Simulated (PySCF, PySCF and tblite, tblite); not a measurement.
# 2-chloro-6-methylaniline (C₇H₈ClN): a path driven as rotation about a bond, and NMR exchange

Aim: the barrier and rate of rotation about a bond in 2-chloro-6-methylaniline (C₇H₈ClN) (`Cc1cccc(Cl)c1N`), and what it does to NMR lines.

Computed with tblite 0.8.0 (tight binding) and PySCF 2.14.0 (DFT, with response routines of our own); each step states its level. Atoms count from 0 throughout.

## 1. The starting structure

17 atoms, charge 0, multiplicity 1; geometry from: force field or distance geometry start.

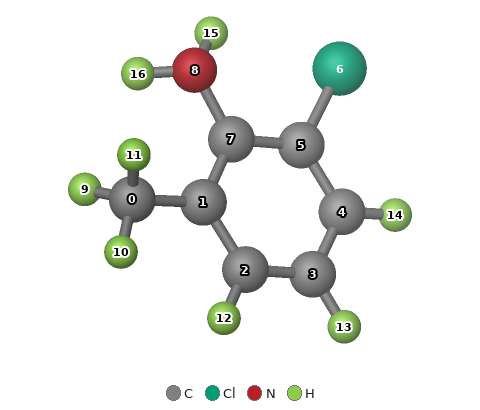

The starting geometry (carbon grey, chlorine teal, nitrogen red, hydrogen green), atoms numbered.

## 2. GFN2-xTB relaxation, start minimum

What the job is given:

```
{"job": {"xc": "GFN2-xTB", "basis": "xTB", "kind": "relax"}, "charge": 0, "multiplicity": 1}
C     -2.158700    -0.146800    -0.085700
C     -0.673500    -0.273300    -0.093100
C     -0.089000    -1.541000    -0.337800
C      1.283300    -1.711600    -0.320700
C      2.115600    -0.647500    -0.005800
C      1.558000     0.609800     0.237500
Cl     2.640700     1.918100     0.609700
C      0.176400     0.832400     0.169400
N     -0.377400     2.069800     0.536400
H     -2.490900     0.521000    -0.888200
H     -2.661200    -1.112700    -0.240300
H     -2.520400     0.247000     0.876700
H     -0.740600    -2.392700    -0.543400
H      1.712700    -2.701400    -0.510100
H      3.189200    -0.783400     0.030100
H      0.290800     2.832000     0.470000
H     -1.262100     2.292200     0.085600
```

The run is started by

```bash
> OMP_NUM_THREADS=1 python ens_run.py task.json out
```

One launch serves the whole session.

Output:

```text
step      E/eV     max force
  0    -722.08976    1.495
  1    -722.13461    0.562
  2    -722.15294    0.339
  3    -722.16864    0.204
  4    -722.17187    0.154
  5    -722.17505    0.104
  6    -722.17696    0.118
  7    -722.17851    0.124
  8    -722.17925    0.085
  9    -722.17969    0.053
 10    -722.18006    0.048
 11    -722.18045    0.063
 12    -722.18079    0.059
 13    -722.18105    0.035
 14    -722.18127    0.036
 15    -722.18152    0.051
 16    -722.18182    0.051
 17    -722.18208    0.042
 18    -722.18222    0.028
 19    -722.18230    0.025
 20    -722.18237    0.023
 21    -722.18245    0.024
 22    -722.18252    0.020
 23    -722.18257    0.013
 24    -722.18261    0.013
 25    -722.18264    0.013
 26    -722.18266    0.012
 27    -722.18269    0.013
 28    -722.18271    0.014
 29    -722.18275    0.014
 30    -722.18278    0.016
 31    -722.18282    0.016
 32    -722.18285    0.015
 33    -722.18288    0.014
 34    -722.18290    0.011
 35    -722.18292    0.011
 36    -722.18293    0.008
 37    -722.18295    0.009
 38    -722.18297    0.012
 39    -722.18299    0.011
 40    -722.18300    0.010
 41    -722.18302    0.010
 42    -722.18303    0.007
 43    -722.18304    0.007
 44    -722.18304    0.006
 45    -722.18305    0.005
 46    -722.18305    0.004
 47    -722.18305    0.004
 48    -722.18305    0.002
```

Relaxing gained 0.093 eV and moved the atoms by 0.04 Å on average (rms).

## 3. Relaxed scan, rotation

What the job is given:

```
{"job": {"xc": "GFN2-xTB", "basis": "xTB", "coordinate": [["t", [5, 7, 8, 15], 0.25], ["t", [5, 7, 8, 16], 0.25], ["t", [1, 7, 8, 15], 0.25], ["t", [1, 7, 8, 16], 0.25]], "kind": "drive"}, "charge": 0, "multiplicity": 1}
C     -2.152145    -0.123880    -0.097969
C     -0.662173    -0.302318    -0.076880
C     -0.089784    -1.538163    -0.322275
C      1.282918    -1.718580    -0.294975
C      2.108253    -0.644108    -0.018029
C      1.546043     0.593707     0.223026
Cl     2.594040     1.944660     0.558449
C      0.163757     0.800464     0.200783
N     -0.368891     2.029724     0.512471
H     -2.452427     0.555445    -0.897576
H     -2.644821    -1.077983    -0.262828
H     -2.500854     0.288008     0.848364
H     -0.732924    -2.379117    -0.537068
H      1.709624    -2.690342    -0.486976
H      3.180441    -0.760184     0.007587
H      0.288609     2.794640     0.499660
H     -1.276663     2.240058     0.134327
```

Output:

```text
point  coordinate     E/eV
  0      8.700     -722.15933
  1     23.400     -722.09218
  2     38.200     -721.99872
  3     53.300     -721.90124
  4     68.600     -721.82409
  5     84.000     -721.78446
  6     99.300     -721.78752
  7    114.700     -721.83869
  8    130.000     -721.92359
  9    145.000     -722.02232
 10    159.800     -722.11246
 11    174.400     -722.16757
```

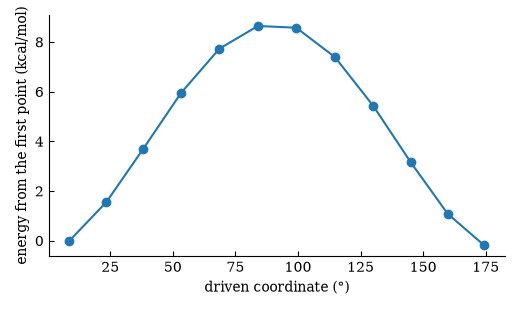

Energy along the scan.

## 4. Nudged elastic band, leg 1

Changed since step 3:

```diff
@@ -1,2 +1,2 @@
-{"job": {"xc": "GFN2-xTB", "basis": "xTB", "coordinate": [["t", [5, 7, 8, 15], 0.25], ["t", [5, 7, 8, 16], 0.25], ["t", [1, 7, 8, 15], 0.25], ["t", [1, 7, 8, 16], 0.25]], "kind": "drive"}, "charge": 0, "multiplicity": 1}
+{"job": {"xc": "GFN2-xTB", "basis": "xTB", "kind": "neb"}, "charge": 0, "multiplicity": 1}
 C     -2.152145    -0.123880    -0.097969
```

Output:

```text
image   E - E0 / eV
  0       0.0000
  1       0.1215
  2       0.3233
  3       0.4018
  4       0.2945
  5       0.0890
  6      -0.0000
```

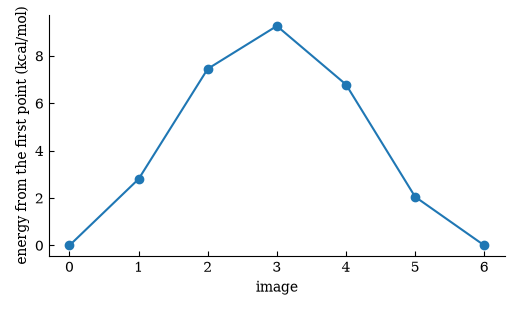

Energy along the band.

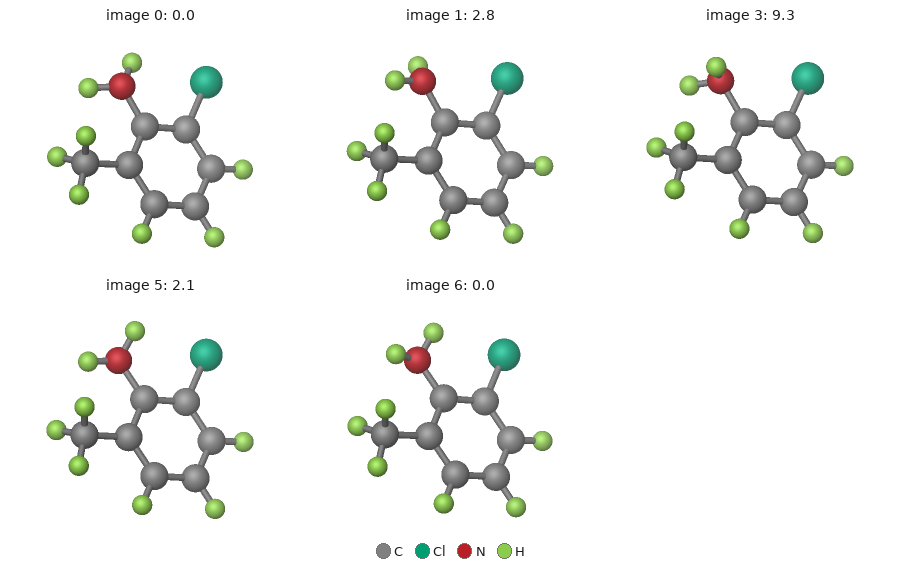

Images along the band, with energies in kcal/mol.

## 5. Saddle search, leg 1

What the job is given:

```
{"job": {"xc": "GFN2-xTB", "basis": "xTB", "kind": "saddle"}, "charge": 0, "multiplicity": 1}
C     -2.097299    -0.032725    -0.181741
C     -0.616196    -0.259116    -0.119708
C     -0.076888    -1.515991    -0.350231
C      1.288051    -1.729756    -0.271418
C      2.135713    -0.687047     0.050580
C      1.604297     0.571252     0.278700
Cl     2.654736     1.876941     0.679776
C      0.234693     0.809056     0.187399
N     -0.235786     2.135760     0.403836
H     -2.345818     0.731300    -0.919529
H     -2.615001    -0.950330    -0.447092
H     -2.471495     0.304743     0.786169
H     -0.735141    -2.337493    -0.591922
H      1.692071    -2.714059    -0.453423
H      3.200429    -0.839345     0.128943
H     -0.772257     2.458679    -0.395821
H     -0.844109     2.178131     1.215481
```

Output:

```text
step      E/eV     max force
  0    -721.78124   0.0383
  1    -721.78156   0.0601
  2    -721.78168   0.0156
  3    -721.78167   0.0051
  4    -721.78167   0.0054
  5    -721.78167   0.0010
lowest wavenumbers (cm-1): -312.7 112.7 131.5 203.6 206.9 258.4
```

Point group Cs; 1 imaginary mode, 313i cm⁻¹, carried by H16, H15. Steps downhill from it reached both ends.

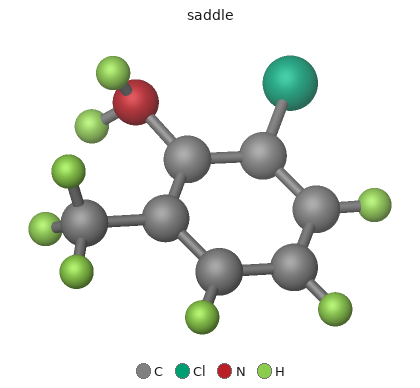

The saddle point.

## 6. Saddle search, other pyramid

What the job is given:

```
{"job": {"xc": "GFN2-xTB", "basis": "xTB", "kind": "saddle"}, "charge": 0, "multiplicity": 1}
C     -2.096284    -0.029381    -0.192646
C     -0.616835    -0.261519    -0.111667
C     -0.077734    -1.519472    -0.337549
C      1.287246    -1.731906    -0.262545
C      2.137193    -0.684815     0.040826
C      1.605461     0.573867     0.267543
Cl     2.658104     1.884501     0.646267
C      0.234191     0.806668     0.196408
N     -0.240102     2.127062     0.441608
H     -2.328775     0.712988    -0.957405
H     -2.616432    -0.950798    -0.438805
H     -2.481179     0.340584     0.758664
H     -0.736889    -2.341816    -0.575075
H      1.691432    -2.716586    -0.440954
H      3.203305    -0.833446     0.103148
H      0.020620     2.435941     1.373074
H      0.162267     2.782870    -0.220983
```

Output:

```text
step      E/eV     max force
  0    -721.82574   0.7533
  1    -721.86836   0.0659
  2    -721.86856   0.0061
  3    -721.86856   0.0014
lowest wavenumbers (cm-1): -327.1 11.7 114.8 204.0 213.1 255.2
```

Point group Cs; 1 imaginary mode, 327i cm⁻¹, carried by H16, H15. Steps downhill from it reached both ends.

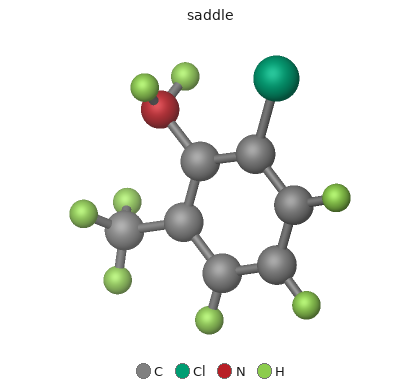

The saddle point.

## 7. Shieldings, start: PBE0/pcSseg-1

What the job is given:

```
{"job": {"kind": "nmr", "xc": "PBE0", "basis": "pcSseg-1", "pop": false}, "charge": 0, "multiplicity": 1}
C     -2.152145    -0.123880    -0.097969
C     -0.662173    -0.302318    -0.076880
C     -0.089784    -1.538163    -0.322275
C      1.282918    -1.718580    -0.294975
C      2.108253    -0.644108    -0.018029
C      1.546043     0.593707     0.223026
Cl     2.594040     1.944660     0.558449
C      0.163757     0.800464     0.200783
N     -0.368891     2.029724     0.512471
H     -2.452427     0.555445    -0.897576
H     -2.644821    -1.077983    -0.262828
H     -2.500854     0.288008     0.848364
H     -0.732924    -2.379117    -0.537068
H      1.709624    -2.690342    -0.486976
H      3.180441    -0.760184     0.007587
H      0.288609     2.794640     0.499660
H     -1.276663     2.240058     0.134327
```

Output:

```text
coarse grid: 15248 points
cycle   1  E = -785.8236519028  dE =  1.594e+00  |g| = 4.498e-01  |ddm| = 4.260e+00
cycle   2  E = -785.8009227498  dE =  2.273e-02  |g| = 5.484e-01  |ddm| = 1.053e+00
cycle   3  E = -785.8732398299  dE = -7.232e-02  |g| = 1.215e-01  |ddm| = 6.270e-01
cycle   4  E = -785.8770274063  dE = -3.788e-03  |g| = 3.731e-02  |ddm| = 1.877e-01
cycle   5  E = -785.8773611470  dE = -3.337e-04  |g| = 1.118e-02  |ddm| = 5.943e-02
cycle   6  E = -785.8773893111  dE = -2.816e-05  |g| = 2.088e-03  |ddm| = 1.411e-02
cycle   7  E = -785.8773900326  dE = -7.215e-07  |g| = 1.054e-03  |ddm| = 3.411e-03
final grid: 144176 points
cycle   8  E = -785.9266237105  dE = -4.684e-05  |g| = 8.857e-03  |ddm| = 6.131e-02
cycle   9  E = -785.9266188480  dE =  4.863e-06  |g| = 9.751e-03  |ddm| = 2.307e-02
cycle  10  E = -785.9266432901  dE = -2.444e-05  |g| = 1.262e-03  |ddm| = 1.334e-02
cycle  11  E = -785.9266436123  dE = -3.222e-07  |g| = 4.553e-04  |ddm| = 1.855e-03
cycle  12  E = -785.9266436657  dE = -5.338e-08  |g| = 1.155e-04  |ddm| = 5.514e-04
cycle  13  E = -785.9266436689  dE = -3.262e-09  |g| = 3.333e-05  |ddm| = 1.655e-04
cycle  14  E = -785.9266436692  dE = -2.381e-10  |g| = 1.173e-05  |ddm| = 3.951e-05
converged SCF energy = -785.9266436692

GIAO shielding tensors (ppm)
atom      isotropic    diamagn.    paramagn.     s11        s22        s33       span
  0 C      166.514     245.850     -79.336    154.120    158.995    186.428     32.308
  1 C       61.441     260.918    -199.478    -21.238     36.198    169.363    190.601
  2 C       52.734     250.882    -198.148    -50.013     51.029    157.188    207.201
  3 C       64.770     255.017    -190.247    -37.425     57.852    173.884    211.309
  4 C       53.449     249.874    -196.425    -44.393     48.599    156.142    200.535
  5 C       59.808     255.249    -195.442    -14.643     78.860    115.206    129.849
  6 Cl     782.537    1146.640    -364.103    609.042    745.429    993.139    384.097
  7 C       40.560     247.849    -207.289    -39.854     12.982    148.553    188.406
  8 N      193.680     317.437    -123.757    168.564    194.595    217.880     49.316
  9 H       29.643      29.381       0.262     25.105     28.065     35.759     10.654
 10 H       29.368      29.423      -0.055     23.948     28.616     35.541     11.593
 11 H       29.446      29.192       0.254     24.776     28.317     35.247     10.471
 12 H       24.478      32.297      -7.819     20.662     24.487     28.285      7.623
 13 H       24.866      30.245      -5.379     21.226     26.446     26.926      5.700
 14 H       24.267      30.493      -6.226     19.782     24.050     28.968      9.186
 15 H       27.232      31.904      -4.672     17.675     29.222     34.799     17.124
 16 H       28.364      32.635      -4.271     20.158     28.345     36.588     16.431
```

Wall time 23 s (1 thread of Intel Xeon 6975P-C, shared host); peak memory 0.9 GiB.

This run: HOMO -6.06 eV, LUMO -0.16 eV; dipole 2.16 D.

[end of part 1 of 2]
